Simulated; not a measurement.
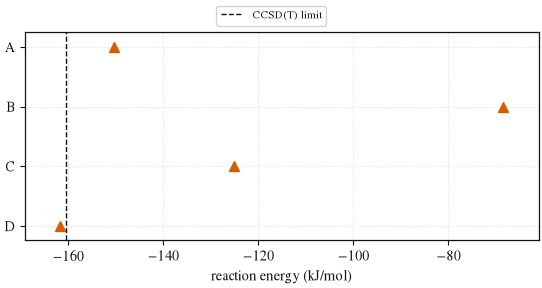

Electronic reaction energy of AlH₃S₂ ([SH][AlH][SH]) + HO ([OH]) [doublet] → AlH₂S₂ ([SH][Al][SH]) [doublet] + H₂O (O) (SMILES in brackets) at several levels (functionals in def2-TZVPP unless a basis is named), isolated molecules at PBE0-D4 triple-zeta geometries, minima by their frequencies, no zero-point or thermal terms. The line is frozen-core CCSD(T) at the basis limit (scheme: direct). No dispersion term is added to BLYP. The distance of CCSD/cc-pV(D+d)Z to the limit includes basis error. The limit lies 8.8 kJ/mol from CCSD(T)/def2-TZVPP, so the line itself is uncertain by a part of that.

**The letters stand for BLYP, CAM-B3LYP-D4, CCSD/cc-pV(D+d)Z and HF/cc-pV(D+d)Z. Which is which?**

A: CAM-B3LYP-D4 (−150.3 kJ/mol); B: HF/cc-pV(D+d)Z (−68.5 kJ/mol); C: CCSD/cc-pV(D+d)Z (−125.1 kJ/mol); D: BLYP (−161.6 kJ/mol).
